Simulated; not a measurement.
**GeH₅Cl: nudged elastic band**

- system: GeH₅Cl
- method: RKS PBE0-D4/def2-mTZVP

It belongs to a series of runs on one base structure; here: band between the two ends. Figures and captions count atoms from 1; the log counts them from 0 in places.

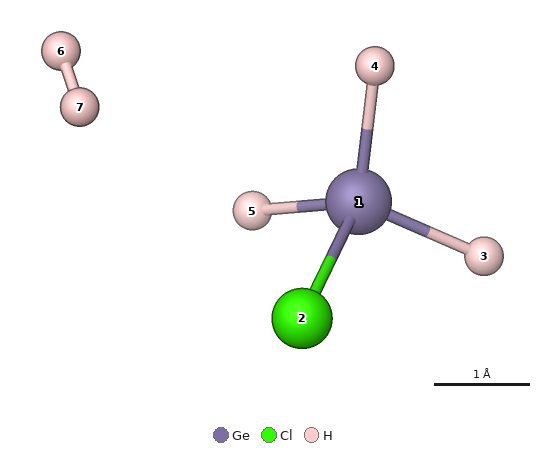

The starting structure (ball-and-stick view, seen at a tilt; atoms are numbered from 1 in the order of the input). Sticks mark near contacts. Bond lengths as drawn: Cl–Ge 2.17 Å, Ge–H 1.53 Å and H–H 0.75 Å.

The input
```yaml
crystal:
  periodic: [false, false, false]
  atoms:
    - { symbol: Ge, position_ang: [0.453933, 0.0, -0.051729] }
    - { symbol: Cl, position_ang: [0.643139, 0.0, 2.105235] }
    - { symbol: H, position_ang: [1.876478, 0.0, -0.622169] }
    - { symbol: H, position_ang: [-0.313238, 1.269315, -0.435667] }
    - { symbol: H, position_ang: [-0.313238, -1.269315, -0.435667] }
    - { symbol: H, position_ang: [-3.045653, 0.0, 1.019778] }
    - { symbol: H, position_ang: [-2.552522, 0.0, 1.57822] }
basis:
  gaussian: { orbitals: def2-mTZVP }
hamiltonian:
  xc: pbe0
  dispersion: d4
neb:
  order_check: false
  images: 7
  f_tol: 0.03
  max_iterations: 60
  final_atoms:
    - { symbol: Ge, position_ang: [-0.25637696, 0.0, -0.63384869] }
    - { symbol: Cl, position_ang: [-0.86927968, 0.0, 3.77487945] }
    - { symbol: H, position_ang: [1.1670651, 0.0, -0.06175206] }
    - { symbol: H, position_ang: [-0.49373925, 1.260087, -1.47464912] }
    - { symbol: H, position_ang: [-0.49373925, -1.260087, -1.47464912] }
    - { symbol: H, position_ang: [-1.259659, 0.0, 0.53938908] }
    - { symbol: H, position_ang: [-1.04537196, 0.0, 2.48863146] }
  initial_path:
    images:
      - { positions_ang: [[0.453933, 0.0, -0.051729], [0.643139, 0.0, 2.105235], [1.876478, 0.0, -0.622169], [-0.313238, 1.269315, -0.435667], [-0.313238, -1.269315, -0.435667], [-3.045653, 0.0, 1.019778], [-2.552522, 0.0, 1.57822]] }
      - { positions_ang: [[0.34229147, 0.0, -0.03686915], [0.47361442, 0.0, 2.22326671], [1.77667603, 0.0, -0.58771375], [-0.41343665, 1.26818625, -0.4568608], [-0.41343665, -1.26818625, -0.4568608], [-2.72364014, 0.0, 0.90533793], [-2.29316947, 0.0, 1.56770087]] }
      - { positions_ang: [[0.23064995, 0.0, -0.0220093], [0.30408984, 0.0, 2.34129842], [1.67687407, 0.0, -0.55325849], [-0.51363531, 1.2670575, -0.47805461], [-0.51363531, -1.2670575, -0.47805461], [-2.40162728, 0.0, 0.79089785], [-2.03381695, 0.0, 1.55718173]] }
      - { positions_ang: [[0.11900842, 0.0, -0.00714945], [0.13456525, 0.0, 2.45933013], [1.5770721, 0.0, -0.51880324], [-0.61383396, 1.26592875, -0.49924841], [-0.61383396, -1.26592875, -0.49924841], [-2.07961442, 0.0, 0.67645778], [-1.77446442, 0.0, 1.5466626]] }
      - { positions_ang: [[0.00736689, 0.0, 0.0077104], [-0.03495933, 0.0, 2.57736184], [1.47727014, 0.0, -0.48434799], [-0.71403262, 1.2648, -0.52044221], [-0.71403262, -1.2648, -0.52044221], [-1.75760157, 0.0, 0.5620177], [-1.51511189, 0.0, 1.53614347]] }
      - { positions_ang: [[-0.05856907, 0.0, -0.15267937], [-0.24353942, 0.0, 2.87674124], [1.39971888, 0.0, -0.37869901], [-0.65895928, 1.26362175, -0.75899394], [-0.65895928, -1.26362175, -0.75899394], [-1.63311593, 0.0, 0.55636055], [-1.39767691, 0.0, 1.77426547]] }
      - { positions_ang: [[-0.12450503, 0.0, -0.31306914], [-0.4521195, 0.0, 3.17612064], [1.32216762, 0.0, -0.27305002], [-0.60388593, 1.2624435, -0.99754567], [-0.60388593, -1.2624435, -0.99754567], [-1.50863028, 0.0, 0.55070339], [-1.28024193, 0.0, 2.01238747]] }
      - { positions_ang: [[-0.19044099, 0.0, -0.47345892], [-0.66069959, 0.0, 3.47550004], [1.24461636, 0.0, -0.16740104], [-0.54881259, 1.26126525, -1.23609739], [-0.54881259, -1.26126525, -1.23609739], [-1.38414464, 0.0, 0.54504624], [-1.16280694, 0.0, 2.25050946]] }
      - { positions_ang: [[-0.25637696, 0.0, -0.63384869], [-0.86927968, 0.0, 3.77487945], [1.1670651, 0.0, -0.06175206], [-0.49373925, 1.260087, -1.47464912], [-0.49373925, -1.260087, -1.47464912], [-1.259659, 0.0, 0.53938908], [-1.04537196, 0.0, 2.48863146]] }
```

Hardware: 1 thread of Arm Neoverse V1, 24 GiB of memory available, shared host.

Run as:
```bash
dft run input.yaml --threads 1 --pin off --max-ram 2048MiB --backend cpu --events-out ev --progress --plain --runs-dir out
```

The program's output
```
Engine: dft, aarch64-unknown-linux-gnu
Functional definition: PBE0
  parameter a = 0.25
  parameter kappa = 0.804
  parameter beta = 0.06672455060314922
  exchange = (1 - a)*pbe_x(kappa = kappa, mu = beta*pi^2/3) + a*exact_x
  correlation = pbe_c(beta = beta)
748 factors; integrals over basis functions are off by at most 5.5e-4 eV
mean field evaluation 1: about -69110.6722 eV, gradient 1.9e1 eV
mean field evaluation 2: about -69110.6690 eV, gradient 2.1e1 eV
mean field evaluation 4: about -69111.1487 eV, gradient 3.5e-1 eV
mean field evaluation 8: about -69111.1492 eV, gradient 4.8e-3 eV
mean field -69111.14921830 eV, -2539.7878885531 hartree, gradient 3.8e-5 eV, S^2 0.000000; 0 other end points of the search recorded, 0 dependent functions left out
the calculation of the forces begins
reference -69111.14924891 eV, -2539.7878896779 hartree; 27, 27 occupied and 46, 46 virtual orbitals, 748 factors
746 factors; integrals over basis functions are off by at most 7.6e-4 eV
mean field evaluation 16: about -69110.3603 eV, gradient 1.5e0 eV
mean field -69110.57502184 eV, -2539.7667872223 hartree, gradient 7.2e-5 eV, S^2 0.000000; 0 other end points of the search recorded, 0 dependent functions left out
[... from here on the field's lines of each further geometry are left out, up to the last ...]
NEB iter   1: max|band force component| = 3.608e0 eV/Å  barrier→ = 3.1615 eV  barrier← = 2.5662 eV  Δτ_max = 0.2000 Å  (211 SCF iters)
NEB iter   2: max|band force component| = 2.552e0 eV/Å  barrier→ = 2.4256 eV  barrier← = 1.8303 eV  Δτ_max = 0.2000 Å  (184 SCF iters)
NEB iter   3: max|band force component| = 1.178e0 eV/Å  barrier→ = 2.2362 eV  barrier← = 1.6409 eV  Δτ_max = 0.2000 Å  (175 SCF iters)
NEB iter   4: max|band force component| = 7.694e-1 eV/Å  barrier→ = 2.3202 eV  barrier← = 1.7249 eV  Δτ_max = 0.1605 Å  (166 SCF iters)
NEB iter   5: max|band force component| = 6.950e-1 eV/Å  barrier→ = 2.3916 eV  barrier← = 1.7962 eV  CI = image 4  Δτ_max = 0.1877 Å  (168 SCF iters)
NEB iter   6: max|band force component| = 2.720e0 eV/Å  barrier→ = 2.4181 eV  barrier← = 1.8228 eV  CI = image 4  Δτ_max = 0.0989 Å  (171 SCF iters)
NEB iter   7: max|band force component| = 2.662e-1 eV/Å  barrier→ = 2.4044 eV  barrier← = 1.8091 eV  CI = image 4  Δτ_max = 0.1046 Å  (159 SCF iters)
NEB iter   8: max|band force component| = 1.239e-1 eV/Å  barrier→ = 2.4036 eV  barrier← = 1.8082 eV  CI = image 4  Δτ_max = 0.0107 Å  (149 SCF iters)
NEB iter   9: max|band force component| = 4.753e-2 eV/Å  barrier→ = 2.4029 eV  barrier← = 1.8076 eV  CI = image 4  Δτ_max = 0.0043 Å  (139 SCF iters)
the calculation of the forces begins
reference -69110.56242483 eV, -2539.7663242908 hartree; 27, 27 occupied and 46, 46 virtual orbitals, 748 factors
748 factors; integrals over basis functions are off by at most 6.1e-4 eV
mean field -69108.73968213 eV, -2539.6993397320 hartree, gradient 4.9e-5 eV, S^2 0.000000; 1 other end points of the search recorded, 0 dependent functions left out
the calculation of the forces begins
reference -69108.73970954 eV, -2539.6993407392 hartree; 27, 27 occupied and 46, 46 virtual orbitals, 748 factors
NEB iter  10: max|band force component| = 1.960e-2 eV/Å  barrier→ = 2.4028 eV  barrier← = 1.8075 eV  CI = image 4  Δτ_max = 0.0000 Å  (294 SCF iters)
```

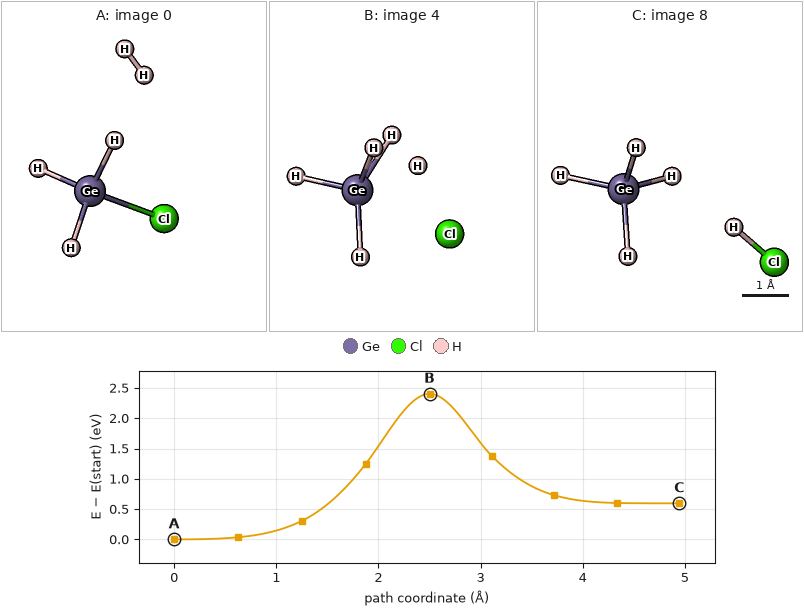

Images of the last band (counted from 0; ball-and-stick, seen at a tilt) above the energy along the path; the line is a cubic interpolation that uses the forces. The highest image is number 4, 2.403 eV above the start and 1.808 eV above the end (the climbing image); the end lies 0.595 eV above the start. The path is 4.94 Å long. The band converged in 10 iterations.

```
Total energy: -69108.83080662 eV, -2539.7026884955 hartree
Atom 0 at    -0.217672     0.000000    -0.143687 Å, force     0.002980    -0.000000     0.004630 eV/Å
Atom 1 at     0.068007    -0.000000     2.560477 Å, force     0.000388     0.000000    -0.002417 eV/Å
Atom 2 at     1.304660    -0.000000     0.018318 Å, force    -0.000843    -0.000000     0.000159 eV/Å
Atom 3 at    -0.691197     1.292672    -0.819335 Å, force    -0.000932     0.004589    -0.000844 eV/Å
Atom 4 at    -0.691197    -1.292672    -0.819335 Å, force    -0.000932    -0.004589    -0.000844 eV/Å
Atom 5 at    -1.761958     0.000000     0.787659 Å, force    -0.004718    -0.000000    -0.007374 eV/Å
Atom 6 at    -1.261744    -0.000000     1.573904 Å, force     0.004059    -0.000000     0.006690 eV/Å
Dipole moment:    -0.187898    -0.000000    -0.780648 e Å
this run last wrote the band of iteration 10 to [file]
```

The last band as extended XYZ (Å, eV, eV/Å)
```
7
Properties=species:S:1:pos:R:3:forces:R:3 image=0 energy=-69111.23361
Ge    0.4539    0.0000   -0.0517    0.0032   0.0000   0.0088
Cl    0.6431    0.0000    2.1052   -0.0029   0.0000  -0.0082
H     1.8765    0.0000   -0.6222   -0.0003   0.0000   0.0004
H    -0.3132    1.2693   -0.4357    0.0003  -0.0015  -0.0017
H    -0.3132   -1.2693   -0.4357    0.0003   0.0015  -0.0017
H    -3.0457    0.0000    1.0198   -0.0033   0.0000  -0.0005
H    -2.5525    0.0000    1.5782    0.0027   0.0000   0.0030
7
Properties=species:S:1:pos:R:3:forces:R:3 image=1 energy=-69111.19809
Ge    0.3116    0.0000   -0.0159    0.0395   0.0000  -0.0046
Cl    0.4663    0.0000    2.1462    0.0393   0.0000  -0.0119
H     1.7534    0.0000   -0.5284    0.0302   0.0000  -0.0503
H    -0.4487    1.2645   -0.4307    0.0323   0.0038   0.0228
H    -0.4487   -1.2645   -0.4307    0.0323  -0.0038   0.0228
H    -2.6488    0.0000    0.8985   -0.0904   0.0000   0.0121
H    -2.2362    0.0000    1.5189   -0.0831   0.0000   0.0090
7
Properties=species:S:1:pos:R:3:forces:R:3 image=2 energy=-69110.92803
Ge    0.1539    0.0000    0.0045    0.2470   0.0000   0.0207
Cl    0.3108    0.0000    2.1897    0.1441   0.0000  -0.1733
H     1.6351    0.0000   -0.3318    0.2166   0.0000  -0.2985
H    -0.5755    1.2488   -0.5205    0.1096  -0.0057   0.2125
H    -0.5755   -1.2488   -0.5205    0.1096   0.0057   0.2125
H    -2.2953    0.0000    0.8506   -0.4022   0.0000   0.0240
H    -1.9047    0.0000    1.4859   -0.4246   0.0000   0.0021
7
Properties=species:S:1:pos:R:3:forces:R:3 image=3 energy=-69109.98707
Ge   -0.0297    0.0000   -0.0115    0.6796   0.0000   0.4811
Cl    0.2065    0.0000    2.3173    0.5191   0.0000  -0.8921
H     1.4721    0.0000   -0.1130    0.6083   0.0000  -0.4922
H    -0.6594    1.2533   -0.6784    0.1080  -0.1452   0.5163
H    -0.6594   -1.2533   -0.6784    0.1080   0.1452   0.5163
H    -1.9945    0.0000    0.8370   -0.8476   0.0000   0.1889
H    -1.5868    0.0000    1.4851   -1.1755   0.0000  -0.3184
7
Properties=species:S:1:pos:R:3:forces:R:3 image=4 energy=-69108.83078
Ge   -0.2177    0.0000   -0.1437    0.0030   0.0000   0.0046
Cl    0.0680    0.0000    2.5605    0.0004   0.0000  -0.0024
H     1.3047    0.0000    0.0183   -0.0008   0.0000   0.0002
H    -0.6912    1.2927   -0.8193   -0.0009   0.0046  -0.0008
H    -0.6912   -1.2927   -0.8193   -0.0009  -0.0046  -0.0008
H    -1.7620    0.0000    0.7877   -0.0047   0.0000  -0.0074
H    -1.2617    0.0000    1.5739    0.0041   0.0000   0.0067
7
Properties=species:S:1:pos:R:3:forces:R:3 image=5 energy=-69109.85895
Ge   -0.3275    0.0000   -0.2923   -0.3732   0.0000  -0.4506
Cl   -0.1253    0.0000    2.8006   -0.3188   0.0000   0.6526
H     1.1491    0.0000    0.1654   -0.5056   0.0000   0.2272
H    -0.6210    1.3138   -1.0015    0.0607   0.0670  -0.5116
H    -0.6210   -1.3138   -1.0015    0.0607  -0.0670  -0.5116
H    -1.6215    0.0000    0.6444    0.4413   0.0000  -0.2725
H    -1.0839    0.0000    1.8428    0.6348   0.0000   0.8665
7
Properties=species:S:1:pos:R:3:forces:R:3 image=6 energy=-69110.50532
Ge   -0.3592    0.0000   -0.4320   -0.0314   0.0000  -0.1117
Cl   -0.2752    0.0000    3.1517   -0.0501   0.0000   0.2703
H     1.0010    0.0000    0.2777   -0.1419   0.0000   0.0299
H    -0.5280    1.2866   -1.2402    0.0254  -0.0220  -0.1929
H    -0.5280   -1.2866   -1.2402    0.0254   0.0220  -0.1929
H    -1.5449    0.0000    0.5665    0.0653   0.0000  -0.0269
H    -1.0167    0.0000    2.0745    0.1073   0.0000   0.2240
7
Properties=species:S:1:pos:R:3:forces:R:3 image=7 energy=-69110.63199
Ge   -0.3353    0.0000   -0.5614    0.0010   0.0000  -0.0077
Cl   -0.5001    0.0000    3.5481   -0.0090   0.0000   0.0268
H     0.9934    0.0000    0.2041   -0.0030   0.0000  -0.0091
H    -0.4553    1.2616   -1.4234    0.0011  -0.0012  -0.0133
H    -0.4553   -1.2616   -1.4234    0.0011   0.0012  -0.0133
H    -1.4928    0.0000    0.4611    0.0037   0.0000  -0.0049
H    -1.0057    0.0000    2.3529    0.0052   0.0000   0.0216
7
Properties=species:S:1:pos:R:3:forces:R:3 image=8 energy=-69110.63830
Ge   -0.2564    0.0000   -0.6338   -0.0024   0.0000   0.0118
Cl   -0.8693    0.0000    3.7749   -0.0038   0.0000  -0.0250
H     1.1671    0.0000   -0.0618   -0.0086   0.0000  -0.0065
H    -0.4937    1.2601   -1.4746    0.0025  -0.0043   0.0001
H    -0.4937   -1.2601   -1.4746    0.0025   0.0043   0.0001
H    -1.2597    0.0000    0.5394    0.0067   0.0000  -0.0051
H    -1.0454    0.0000    2.4886    0.0031   0.0000   0.0246
```

Summary

| quantity | value |
| --- | --- |
| outcome | converged |
| highest image above the start | 2.403 eV |
| highest image above the end | 1.808 eV |
| wall time | 2.9 min |
| peak memory | 0.15 GiB |

Notes

Whether the highest image is a saddle point, and of what order, was not checked.
